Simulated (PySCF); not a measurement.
# NMR shielding calculation, with input and output: C7H10

The run: NMR shielding calculation of C7H10. Method and program: GIAO PBE0/pcSseg-1 NMR shielding, non-relativistic, IEF-PCM tetrahydrofuran (PySCF 2.14.0).

The geometry comes from this level: GFN2-xTB. Figures and captions count atoms from 1; the log counts them from 0 in places.

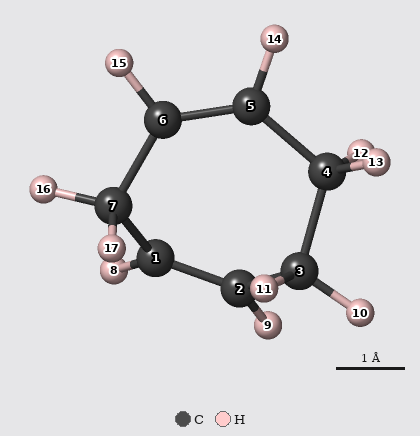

The input geometry (ball-and-stick view, seen at a tilt; atoms are numbered from 1 in the order of the input). Bond lengths as drawn: C–C 1.32 to 1.53 Å and C–H 1.08 to 1.10 Å.

Input file
```
{"job": {"kind": "nmr", "xc": "PBE0", "basis": "pcSseg-1", "solvent": "tetrahydrofuran", "grid": 3, "pop": false}, "charge": 0, "multiplicity": 1}
C      1.005333     1.282505    -0.280363
C     -0.293203     1.532019    -0.270853
C     -1.264985     0.645123     0.443205
C     -1.412279    -0.694172    -0.282776
C     -0.173712    -1.538186    -0.323921
C      1.074784    -1.215373    -0.023427
C      1.607546     0.112944     0.443231
H      1.685910     1.925010    -0.820821
H     -0.695441     2.376386    -0.812545
H     -2.243045     1.125994     0.502579
H     -0.917326     0.455607     1.462153
H     -1.738043    -0.510557    -1.313187
H     -2.202492    -1.278780     0.199847
H     -0.364708    -2.552434    -0.657571
H      1.828214    -1.988511    -0.110695
H      2.691182     0.120454     0.317968
H      1.405270     0.214000     1.517266
```

The first line tells a small driver script what to run in PySCF; the rest is the geometry in Å.

Launch command:
```bash
OMP_NUM_THREADS=1 python <driver script> task.json out
```

Log
```
coarse grid: 13808 points
cycle   1  E = -272.2652439507  dE =  9.333e-01  |g| = 3.901e-01  |ddm| = 3.717e+00
cycle   2  E = -272.2647466468  dE =  4.973e-04  |g| = 4.077e-01  |ddm| = 7.578e-01
cycle   3  E = -272.3087634427  dE = -4.402e-02  |g| = 3.505e-02  |ddm| = 4.153e-01
cycle   4  E = -272.3089974176  dE = -2.340e-04  |g| = 1.238e-02  |ddm| = 4.716e-02
cycle   5  E = -272.3090184805  dE = -2.106e-05  |g| = 8.278e-03  |ddm| = 1.583e-02
cycle   6  E = -272.3090357401  dE = -1.726e-05  |g| = 1.158e-03  |ddm| = 6.982e-03
cycle   7  E = -272.3090360467  dE = -3.066e-07  |g| = 2.550e-04  |ddm| = 1.014e-03
final grid: 196912 points
cycle   8  E = -272.3534426168  dE = -5.547e-05  |g| = 7.945e-03  |ddm| = 3.747e-02
cycle   9  E = -272.3534397138  dE =  2.903e-06  |g| = 8.747e-03  |ddm| = 1.527e-02
cycle  10  E = -272.3534596849  dE = -1.997e-05  |g| = 5.017e-04  |ddm| = 8.156e-03
cycle  11  E = -272.3534597337  dE = -4.880e-08  |g| = 1.720e-04  |ddm| = 6.675e-04
cycle  12  E = -272.3534597393  dE = -5.621e-09  |g| = 9.072e-05  |ddm| = 2.054e-04
cycle  13  E = -272.3534597413  dE = -2.002e-09  |g| = 2.189e-05  |ddm| = 8.349e-05
cycle  14  E = -272.3534597415  dE = -1.151e-10  |g| = 1.850e-06  |ddm| = 1.770e-05
```

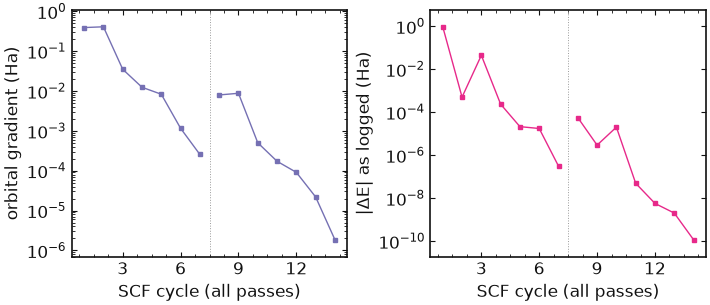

Convergence of the self-consistent field: orbital gradient and size of the energy change against the SCF cycle. The dotted line marks the change from a coarse to the final integration grid. The first 7 cycles use a coarse grid, the final grid takes over at cycle 8, and the field converges after 14 cycles in all.

```
converged SCF energy = -272.3534597415

GIAO shielding tensors (ppm)
atom      isotropic    diamagn.    paramagn.     s11        s22        s33       span
  0 C       45.197     255.018    -209.820    -70.253     57.520    148.325    218.578
  1 C       45.274     255.592    -210.318    -71.697     52.539    154.980    226.677
  2 C      158.702     248.430     -89.729    144.256    164.959    166.891     22.635
  3 C      156.969     246.805     -89.836    144.830    158.632    167.445     22.615
  4 C       48.083     253.902    -205.819    -62.157     56.432    149.974    212.132
  5 C       53.977     254.327    -200.350    -54.905     59.297    157.538    212.443
  6 C      157.589     248.238     -90.649    141.398    161.343    170.027     28.629
  7 H       25.227      31.018      -5.790     23.057     25.165     27.460      4.403
  8 H       25.203      31.224      -6.021     23.335     25.277     26.996      3.661
  9 H       29.553      29.836      -0.283     24.804     27.666     36.189     11.385
 10 H       28.740      30.973      -2.233     25.993     27.800     32.428      6.435
 11 H       29.477      29.661      -0.184     25.967     27.774     34.689      8.722
 12 H       29.395      29.271       0.124     24.899     27.777     35.509     10.610
 13 H       25.762      29.999      -4.238     23.149     26.201     27.936      4.786
 14 H       25.777      30.261      -4.484     23.215     26.279     27.836      4.621
 15 H       29.167      29.735      -0.568     24.632     28.098     34.771     10.139
 16 H       28.078      29.667      -1.589     25.153     26.609     32.472      7.319
```

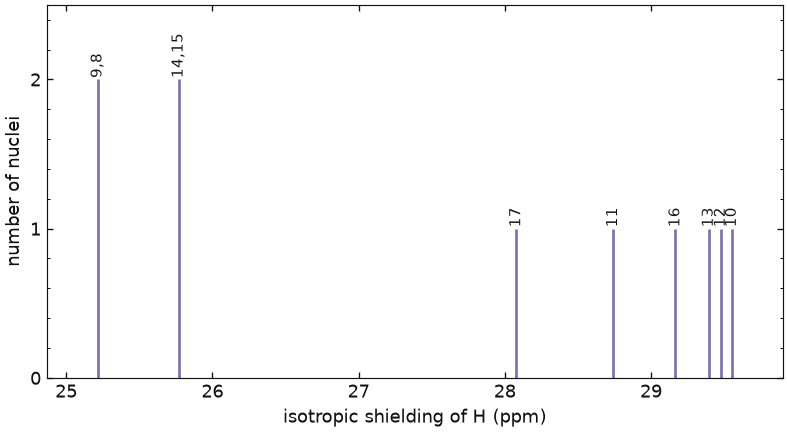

Isotropic shieldings of the hydrogen nuclei in this fixed geometry, labelled by atom number; shielding grows to the right, so chemical shift grows to the left. The least shielded is H9 (25.2 ppm), the most shielded H10 (29.6 ppm).

Summary

```json
{"quantity": "outcome", "value": "converged"}
{"quantity": "total energy", "value": "−272.353460 hartree"}
{"quantity": "HOMO", "value": "−6.89 eV"}
{"quantity": "LUMO", "value": "0.38 eV"}
{"quantity": "dipole moment", "value": "0.38 D"}
{"quantity": "isotropic shielding, C", "value": "45.2 to 158.7 ppm"}
{"quantity": "isotropic shielding, H", "value": "25.2 to 29.6 ppm"}
{"quantity": "hardware", "value": "1 CPU thread, shared host"}
{"quantity": "wall time", "value": "40 s"}
{"quantity": "peak memory", "value": "0.91 GiB"}
```

Hardware: one thread of Arm Neoverse N1. The machine was shared with other jobs.
